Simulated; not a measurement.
# The potential across two layers of Ta₂CF₂ MXene

Two layers of Ta₂CF₂ MXene between vacuum on both sides (PBE-D3(BJ), 24 × 24 k-points in the plane). The curve is the electrostatic potential energy of an electron, averaged over planes parallel to the surface; zero is the Fermi level.

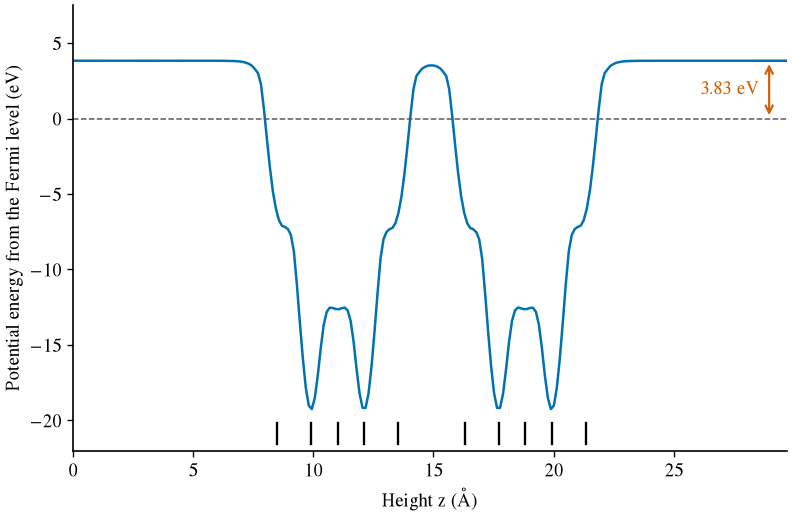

Away from the layers the potential is flat, and its height above the Fermi level is the work function: 3.83 eV on both faces. The ticks at the foot mark the ten atomic layers, 12.8 Å from the first to the last. Near the atoms the curve depends on how their cores are smoothed; only its flat parts count here. The sheet is a model: the run doesn't tell whether it can be made.

Values given without a source come from calculations.

The run (SCF and DOS, PBE-D3(BJ), Ta2CF2, 10 atoms, k-mesh 24×24×1, cutoff 600 eV) took 5 min on 2 threads of Arm Neoverse N1, shared host.
